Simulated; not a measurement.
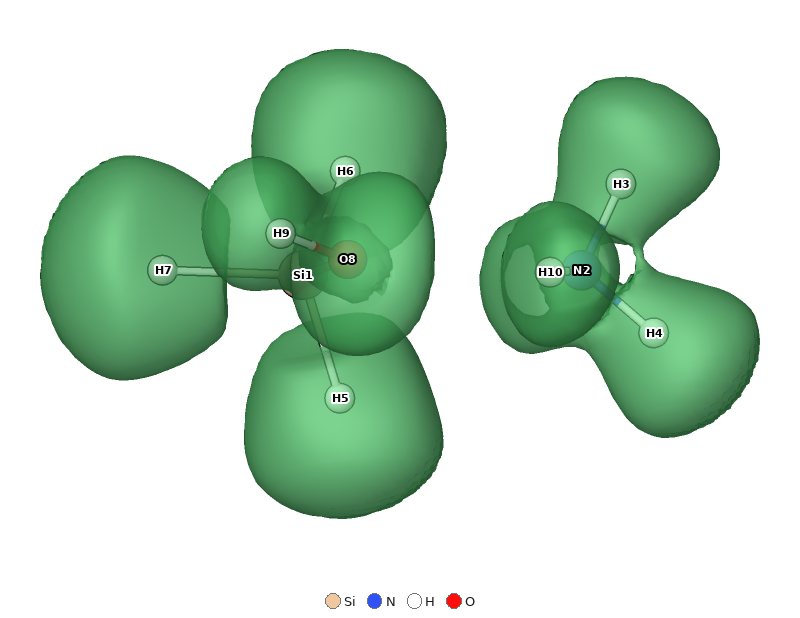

Figure. H₄OSi···NH₃. Isosurface of the electron localisation function at 0.75 (green), seen from one side. Only the valence region is drawn (cores and ρ < 0.01 e/Å³ removed).

Not at a stationary point (largest force 0.5 eV/Å).

These are results of an electronic-structure code, RKS BLYP/def2-SVP, not measurements.

The calculation's input:

```
crystal:
  periodic: [false, false, false]
  atoms:
    - { symbol: Si, position_ang: [0.0, 0.0, 0.0] }
    - { symbol: "N", position_ang: [0.0, 0.0, 2.17] }
    - { symbol: H, position_ang: [-0.877, -0.2713, 2.7] }
    - { symbol: H, position_ang: [0.877, 0.2713, 2.7] }
    - { symbol: H, position_ang: [1.3768, 0.0, -0.4862] }
    - { symbol: H, position_ang: [-0.6877, 1.1914, -0.4862] }
    - { symbol: H, position_ang: [-0.6877, -1.1914, -0.4862] }
    - { symbol: O, position_ang: [1.0334, -1.5693, 0.6243] }
    - { symbol: H, position_ang: [0.4671, -2.4013, 0.5398] }
    - { symbol: H, position_ang: [0.6708, -1.0187, 1.7475] }
basis:
  gaussian: { orbitals: def2-SVP }
hamiltonian:
  xc: blyp
relax:
  f_tol: 0.15
  max_steps: 25
  restrain:
    - { distance: [0, 7], at: 1.68, k: 30.0 }
    - { distance: [9, 1], at: 1.06, k: 30.0 }
    - { distance: [0, 1], at: 3.02, k: 30.0 }
    - { distance: [9, 7], at: 2.21, k: 30.0 }
output:
  orbitals: {}
```

Run with:

```sh
dft run input.yaml --threads 2 --pin off --max-ram 3072MiB --backend cpu --events-out ev --progress --plain --runs-dir out
```

The fields are those of the run's last geometry, not of the input's.

Q: Identify the bonds, lone pairs and shells in this picture.

A: The ELF exceeds this value in three regions around hydrogen nuclei, one joined region spread over several atoms (H, N), in which their bonds and any lone pairs are merged and one joined region spread over several atoms (H, O), in which their bonds and any lone pairs are merged.

Values along some short contacts:
Si1···N2 (3.02 Å): the ELF is about 0.05 at the midpoint. Si–O (1.69 Å): the ELF peaks at about 0.85 between the atoms: a shared but strongly polarised pair.

Timing: the BLYP/def2-SVP relaxation behind this (10 atoms in its input) took 21 s of wall time on 2 threads of Arm Neoverse V2, with a peak memory of 0.12 GiB. The host was shared, so the time is rough. The program was a development build.
